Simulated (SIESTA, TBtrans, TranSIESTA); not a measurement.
# 2 layers of Ta in Cu(111), on the host's in-plane sites (relaxed at zero bias, lead layers held): electron transport, part 2 of 4

A study of how the conductance of 2 layers of Ta in Cu(111), on the host's in-plane sites (relaxed at zero bias, lead layers held) changes with the level of theory. The current runs along the third cell vector; the first and last atoms are layers of the leads.

SIESTA 5.4.2, TranSIESTA 5.4.2 and TBtrans 5.4.2; PBE, numerical atomic orbitals (DZP), PseudoDojo norm-conserving files converted to PSML; other levels are named step by step (the session's first sound run).

So far. Step 2 (Relaxation with the leads held): The path lists 13 of the run's 14 geometries; the energy of the last one is missing from the table. From the first geometry to the last the energy changes by -0.448 eV. Step 3 (One principal layer of the lead): SIESTA lists orbital radii in bohr. The longest on the lead's atoms, 6.29 bohr, is 3.33 Å, so two such orbitals overlap up to 6.66 Å; the nearest atoms of layers two apart are 8.54 Å apart.

In doubt: a PseudoDojo file used here is known to give poor structures and forces, which bears on pressures, cells, forces and phonons.

### Step 4. Self-consistent junction, 0 V

This step: PBE, numerical atomic orbitals (DZP), PseudoDojo norm-conserving files converted to PSML; open system by non-equilibrium Green functions (TranSIESTA 5.4.2).

System of this step: 2 layers of Ta in Cu(111), on the host's in-plane sites as built, then relaxed. The cell holds 15 atoms: 13 Cu and 2 Ta. Cell: a = 2.574 Å, b = 2.574 Å, c = 33.699 Å, α = 90.0°, β = 90.0°, γ = 60.0°. Regions: left electrode layer, 3 atoms (3 Cu); scattering region, 9 atoms (7 Cu and 2 Ta); right electrode layer, 3 atoms (3 Cu). The structure's axis is c.

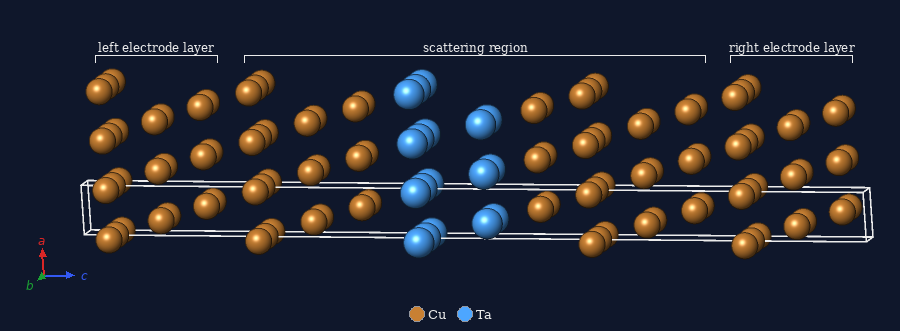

The cell of this step (copper orange, tantalum blue). 3×2×1 cells are drawn. Some periodic images of atoms are drawn too.

Now the junction itself. A periodic cycle gives a start, then the density is found from Green functions with open boundaries, summed on a complex contour that starts below the deepest valence shell.

Input file DEV.fdf:

```
SystemLabel DEV
NumberOfAtoms 15
NumberOfSpecies 2
%block ChemicalSpeciesLabel
  1 29 Cu
  2 73 Ta
%endblock ChemicalSpeciesLabel
LatticeConstant 1.0 Ang
%block LatticeVectors
  2.573869 0.000000 0.000000
  1.286934 2.229036 0.000000
  0.000000 0.000000 33.698601
%endblock LatticeVectors
AtomicCoordinatesFormat Ang
%block AtomicCoordinatesAndAtomicSpecies
  0.000000 0.000000 1.050777 1
  1.286934 0.743012 3.152332 1
  2.573869 1.486024 5.253887 1
  0.000004 0.000002 7.494677 1
  1.287059 0.743091 9.734554 1
  2.573867 1.486024 11.952823 1
  -0.000040 -0.000024 14.399868 2
  1.286926 0.743009 17.200765 2
  2.573907 1.486055 19.645558 1
  0.000404 0.000371 21.863503 1
  1.286973 0.743045 24.093342 1
  2.573873 1.486027 26.282589 1
  0.000000 0.000000 28.444714 1
  1.286934 0.743012 30.546269 1
  2.573869 1.486024 32.647824 1
%endblock AtomicCoordinatesAndAtomicSpecies
XC.Functional GGA
XC.Authors PBE
PAO.BasisSize DZP
PAO.EnergyShift 0.01 Ry
PAO.SplitNorm 0.15
Mesh.Cutoff 300 Ry
ElectronicTemperature 300 K
Spin non-polarized
MaxSCFIterations 200
SCF.MustConverge true
SCF.DM.Tolerance 0.002
SCF.H.Tolerance 0.03 eV
TS.SCF.DM.Tolerance 0.0001
TS.SCF.H.Tolerance 2.205e-04 Ry
SCF.Mixer.Method Pulay
SCF.Mixer.Weight 0.05
SCF.Mixer.History 10
WriteMullikenPop 1
%block kgrid.MonkhorstPack
  10 0 0 0.0
  0 10 0 0.0
  0 0 2 0.0
%endblock kgrid.MonkhorstPack
%block TS.Elecs
  Left
  Right
%endblock TS.Elecs
%block TS.Elec.Left
  HS ELEC.TSHS
  DM-init bulk
  chemical-potential Left
  semi-inf-direction -A3
  electrode-position 1
  bulk true
  Eta 0.0001 eV
  Out-of-core true
  tbt.Out-of-core false
%endblock TS.Elec.Left
%block TS.Elec.Right
  HS ELEC.TSHS
  DM-init bulk
  chemical-potential Right
  semi-inf-direction +A3
  electrode-position end -1
  bulk true
  Eta 0.0001 eV
  Out-of-core true
  tbt.Out-of-core false
%endblock TS.Elec.Right
%block TS.ChemPots
  Left
  Right
%endblock TS.ChemPots
%block TS.ChemPot.Left
  mu V/2
  contour.eq
    begin
      C-Left
      T-Left
    end
%endblock TS.ChemPot.Left
%block TS.Contour.C-Left
  part circle
  from -130.0 eV + V/2 to -10 kT + V/2
  points 40
  method g-legendre
%endblock TS.Contour.C-Left
%block TS.Contour.T-Left
  part tail
  from prev to inf
  points 10
  method g-fermi
%endblock TS.Contour.T-Left
%block TS.ChemPot.Right
  mu -V/2
  contour.eq
    begin
      C-Right
      T-Right
    end
%endblock TS.ChemPot.Right
%block TS.Contour.C-Right
  part circle
  from -130.0 eV - V/2 to -10 kT - V/2
  points 40
  method g-legendre
%endblock TS.Contour.C-Right
%block TS.Contour.T-Right
  part tail
  from prev to inf
  points 10
  method g-fermi
%endblock TS.Contour.T-Right
TS.Elecs.Neglect.Principal true
TS.Contours.Eq.Pole 2.5 eV
%block TS.Contours.nEq
  neq
%endblock TS.Contours.nEq
%block TS.Contour.nEq.neq
  part line
  from -|V|/2 - 5 kT to |V|/2 + 5 kT
  delta 0.02 eV
  method mid-rule
%endblock TS.Contour.nEq.neq
Diag.ParallelOverK true
SaveElectrostaticPotential true
DM.UseSaveDM true
SolutionMethod transiesta
TS.Voltage 0 eV
TS.SCF.dQ.Converge false
TS.Contours.nEq.Eta 0.005 eV
```

Run with:

```console
OMP_NUM_THREADS=1 mpirun -n 4 siesta DEV.fdf > dzp.scf0.out
```

Output:

```text
[set-up: chosen lines alone; mixer, timer, moment and ruler lines and repeats of a warning are left out throughout]
                           *  WELCOME TO SIESTA  *
reinit: Reading from file DEV.fdf
reinit: System Label: DEV
Semicore shell(s) with  8 electrons included in the valence for Cu
Semicore shell(s) with  8 electrons included in the valence for Ta
# WARNING: This information might be incomplete!
siesta: System type = bulk
initatomlists: Number of atoms, orbitals, and projectors:     15   285   298
redata: Spin configuration                          = none
redata: Mesh Cutoff                                 =   300.0000 Ry
redata: Max. number of SCF Iter                     =      200
Total number of electrons:   273.000000
siesta: k-grid: Number of k-points = 116
Electrode: Left has very few k-points in the semi-infinite direction, at least 20 is recommended.
ts: Voltage                                         =    0.0000 Volts
ts: Electronic temperature                          =  300.000000 K
ts: Solution method                                 =    BTD
ts:           >> Electrodes <<
ts: >> Left
ts:   Semi-infinite direction for electrode         = negative wrt. E3
ts:   Chemical shift                                =    0.000000 eV
ts:   Electronic temperature                        =  300.000000 K
ts:   Bulk H, S in electrode region                 =    T
ts: >> Right
ts:   Semi-infinite direction for electrode         = positive wrt. E3
ts:   Chemical shift                                =    0.000000 eV
ts:   Electronic temperature                        =  300.000000 K
ts:   Bulk H, S in electrode region                 =    T
ts:            >> Residual contour <<
ts:    Number of poles                              =   16
ts:          >> Equilibrium contour <<
 Left principal cell is perfect!
 Right principal cell is perfect!
Attempting to read DM, EDM from TSDE file... Failed...
Attempting to read DM from file... Failed...
transiesta: Initialization run using siesta
InitMesh: MESH = 24 x 24 x 360 = 207360
InitMesh: Mesh cutoff (required, used) =   300.000   315.416 Ry
[...]
iscf     Eharris(eV)        E_KS(eV)     FreeEng(eV)     dDmax    Ef(eV) dHmax(eV)
   scf:    1   -59073.202593   -66777.272328   -66777.380097  3.358576  3.214683**********
   scf:    2   344201.387352    56146.575964    56146.560444 51.044045 29.770508**********
   scf:    3  -103750.169893   -61783.991659   -61784.014621 51.342880  5.268638**********
   scf:    4   -72334.077117   -70283.725807   -70283.743712  2.100098  2.956222309.899407
   scf:    5   -70154.191361   -70260.176847   -70260.201968  0.178565  2.422822337.216847
   scf:    6   -70335.549014   -70318.993846   -70319.019446  0.062646  2.321781294.641217
   scf:    7   -69450.595573   -70302.839391   -70302.859023  0.437705  0.487315294.494032
   scf:    8   -70691.618621   -70554.832404   -70554.848102  0.551462 -0.757208 95.740733
   scf:    9   -70597.346307   -70594.366575   -70594.380767  0.282142 -1.567024 15.837181
   scf:   10   -70598.017811   -70597.021697   -70597.033834  0.138767 -2.119195  9.166382
   scf:   11   -70597.286230   -70597.196474   -70597.209021  0.015440 -2.225959  3.661372
   scf:   12   -70596.949109   -70597.196301   -70597.209823  0.021952 -2.396433  7.351112
[... 96 further cycles ...]
ts-scf:   81    72990.095878    72990.529876    72990.529876  0.020091 -2.605213 54.633886
ts-q:         D        E1        C1        E2        C2         dQ
ts-q:     0.025    56.763    -0.042    56.763    -0.043 -0.159E+03
ts-scf:   82    72990.413747    72990.210069    72990.210069  0.009941 -2.605213 12.776186
ts-q:     0.025    56.763    -0.042    56.763    -0.043 -0.159E+03
ts-scf:   83    72990.260465    72990.245249    72990.245249  0.001358 -2.605213  5.260106
ts-q:     0.025    56.763    -0.042    56.763    -0.043 -0.159E+03
ts-scf:   84    72990.249926    72990.284288    72990.284288  0.001056 -2.605213  4.701124
ts-q:     0.025    56.763    -0.042    56.763    -0.043 -0.159E+03
ts-scf:   85    72990.258241    72990.223999    72990.223999  0.002080 -2.605213 10.501702
ts-q:     0.025    56.763    -0.042    56.763    -0.043 -0.159E+03
ts-scf:   86    72990.246283    72990.283931    72990.283931  0.001837 -2.605213  3.619002
ts-q:     0.025    56.763    -0.042    56.763    -0.043 -0.159E+03
ts-scf:   87    72990.292598    72990.313972    72990.313972  0.000294 -2.605213  3.048780
ts-q:     0.025    56.763    -0.042    56.763    -0.043 -0.159E+03
ts-scf:   88    72990.328835    72990.296177    72990.296177  0.000474 -2.605213  1.971179
ts-q:     0.025    56.763    -0.042    56.763    -0.043 -0.159E+03
ts-scf:   89    72990.296487    72990.295661    72990.295661  0.000025 -2.605213  1.911938
ts-q:     0.025    56.763    -0.042    56.763    -0.043 -0.159E+03
ts-scf:   90    72990.285031    72990.308108    72990.308108  0.000185 -2.605213  0.004890
ts-q:     0.025    56.763    -0.042    56.763    -0.043 -0.159E+03
ts-scf:   91    72990.308109    72990.308107    72990.308107  0.000000 -2.605213  0.004633
ts-q:     0.025    56.763    -0.042    56.763    -0.043 -0.159E+03
ts-scf:   92    72990.308116    72990.308091    72990.308091  0.000001 -2.605213  0.001652
SCF Convergence by DM+H criterion
max |DM_out - DM_in|         :     0.0000007313
max |H_out - H_in|      (eV) :     0.0016516981
     Q(TS) - Q(dev)          :  -159.2972742453
SCF cycle converged after 92 iterations
[...]
siesta: E_KS(eV) =            81729.8926
[...]
transiesta: Charge distribution, target =    273.00000
Total charge                  [Q]  :    113.70273
Device                        [D]  :      0.02485
Left                          [E1] :    56.76342
Left                 / device [C1] :    -0.04217
Right                         [E2] :    56.76342
Right                / device [C2] :    -0.04337
Other                         [O]  :      0.23658
Excess charge                [dQ]  : -1.59297E+02
[...]
siesta: Final energy (eV):
siesta:  Band Struct. = -114363.536036
siesta:       Kinetic =   14188.006660
siesta:       Hartree = -854504.087422
siesta:         Edftu =       0.000000
siesta:       Eso     =       0.000000
siesta:    Ext. field =       0.000000
siesta:         Exch. =   -4674.437675
siesta:         Corr. =    -232.004473
siesta:     Bulk bias =       0.000000
siesta:   Exch.-corr. =   -4906.442149
siesta:  Ion-electron =  947902.449505
siesta:       Ion-ion =  -20950.034012
siesta:       Ekinion =       0.000000
siesta: D3 dispersion =       0.000000
siesta:         Total =   81729.892583
ts:         E-dN  =       0.000000
ts:     Band Stru =     102.001610
ts:       Kinetic =       0.466845
ts:      Ion-elec =  953350.404828
ts:         Total =   72990.308091
siesta:         Fermi =      -2.605213
siesta: Atomic forces (eV/Ang):
siesta:      1    0.003286    0.001882  -39.683019
siesta:      2    0.013681    0.008161  -99.381121
siesta:      3   -0.018423   -0.010951 -196.850034
siesta:      4    0.004097    0.002669************
siesta:      5    0.299314    0.189673-9805.962595
siesta:      6    0.004703    0.002902-4753.511665
siesta:      7    0.000817    0.000511-1430.364693
siesta:      8    0.000542    0.000389-1512.991758
siesta:      9    0.014747    0.013939  459.314298
siesta:     10   -0.035554   -0.032943 5536.262327
siesta:     11    0.013417    0.01233110582.829570
siesta:     12    0.001301    0.00128815569.848413
siesta:     13    0.021050    0.012013  182.202660
siesta:     14   -0.015907   -0.008939  109.023297
siesta:     15   -0.004718   -0.002783   58.474888
siesta: ----------------------------------------
siesta:    Tot    0.302354    0.190141   -1.340463
[...]
WARNING: BASIS_ENTHALPY and BASIS_HARRIS_ENTHALPY files are deprecated. They will be removed in future releases.
[...]
Mulliken Atomic Populations:
Atom #   charge [q] valence [e]  Species
     1     0.000000   19.000000  Cu
     2    -0.005727   19.005727  Cu
     3     0.145102   18.854898  Cu
     4    19.008683   -0.008683  Cu
     5    19.000455   -0.000455  Cu
     6    19.000032   -0.000032  Cu
     7    13.000004   -0.000004  Ta
     8    12.999999    0.000001  Ta
     9    19.000002   -0.000002  Cu
    10    19.000038   -0.000038  Cu
    11    19.000405   -0.000405  Cu
    12    19.008303   -0.008303  Cu
    13     0.146522   18.853478  Cu
    14    -0.006546   19.006546  Cu
    15     0.000000   19.000000  Cu
--------------------
 Total   159.297274
[...]
Job completed
Job completed
```

It took 6.7 min on 4 MPI ranks of Arm Neoverse V2, shared host; peak memory 0.89 GiB.

The run finished; it serves as a test, and its numbers are not taken as the result.

The cycle met its tolerances with 159 electrons missing, so this case is not a sound solution and its transmission is not used. The charge balance is the check that shows it.

### Step 5. Self-consistent junction, 0 V, case periodic cell

This step: PBE, numerical atomic orbitals (DZP), PseudoDojo norm-conserving files converted to PSML; periodic run of the junction (SIESTA 5.4.2).

Changed here: periodic cell. A periodic run needs no contour and no self-energies in its cycle; at zero bias it agrees with the open one where the leads screen well.

Changes to DEV.fdf since step 4:

```diff
@@ -41,6 +41,4 @@
 SCF.MustConverge true
-SCF.DM.Tolerance 0.002
-SCF.H.Tolerance 0.03 eV
-TS.SCF.DM.Tolerance 0.0001
-TS.SCF.H.Tolerance 2.205e-04 Ry
+SCF.DM.Tolerance 0.0001
+SCF.H.Tolerance 0.001 eV
 SCF.Mixer.Method Pulay
@@ -138,5 +136,3 @@
 DM.UseSaveDM true
-SolutionMethod transiesta
-TS.Voltage 0 eV
-TS.SCF.dQ.Converge false
-TS.Contours.nEq.Eta 0.005 eV
+SolutionMethod diagon
+TS.HS.Save true
```

Run with:

```console
OMP_NUM_THREADS=1 mpirun -n 4 siesta DEV.fdf > periodic.scf0.out
```

Output:

```text
[...]
initatomlists: Number of atoms, orbitals, and projectors:     15   285   298
siesta: k-grid: Number of k-points = 116
Attempting to read DM from file... Failed...
InitMesh: MESH = 24 x 24 x 360 = 207360
[...]
iscf     Eharris(eV)        E_KS(eV)     FreeEng(eV)     dDmax    Ef(eV) dHmax(eV)
[...]
scf:   32   -70597.437778   -70597.437777   -70597.450012  0.000111 -1.421906  0.002914
   scf:   33   -70597.437775   -70597.437776   -70597.450012  0.000124 -1.422105  0.001598
   scf:   34   -70597.437774   -70597.437775   -70597.450012  0.000046 -1.422148  0.001350
   scf:   35   -70597.437774   -70597.437774   -70597.450012  0.000026 -1.422150  0.000990
[...]
SCF Convergence by DM+H criterion
max |DM_out - DM_in|         :     0.0000261897
max |H_out - H_in|      (eV) :     0.0009900654
SCF cycle converged after 35 iterations
siesta:         Total =  -70597.437774
siesta:         Fermi =      -1.422150
Job completed
```

The job ended after 1.7 min (4 MPI ranks; peak memory 0.89 GiB).

Counted from each run's Fermi level, the end layer's on-site energies lie 0.060 eV from those of the bulk electrode, a step that scatters a little.

(Part 2 of 4 ends here.)

[Logs are printed without paths, hosts, clocks, repeated set-up lines and the standing remarks that a program may print on its own settings, such as how far it seeks lower states.]

[Hosts, paths, dates, database ids (printed as entryN), source tags and the programs' standing remarks are cut or masked in the printed files.]

[The hand estimate by Mott's formula is printed only where it lies within 25 % of the full integral.]
